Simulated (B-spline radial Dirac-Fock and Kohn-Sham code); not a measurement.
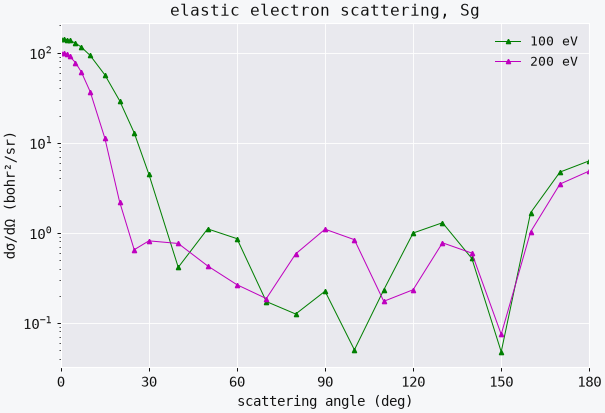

Differential cross section for elastic electron scattering against angle at 100 eV and 200 eV, computed at the marked angles. System: neutral Sg. Level of theory: Dirac partial waves in the static Dirac–Fock field with Furness–McCarthy exchange, no polarisation or absorption; calculated with a radial B-spline solver.

**What does this calculation give for the integrated and first transport cross sections at 100 eV, and for the share scattered backwards?**

40.4 and 10.0 bohr²; 11 % goes into the backward hemisphere.
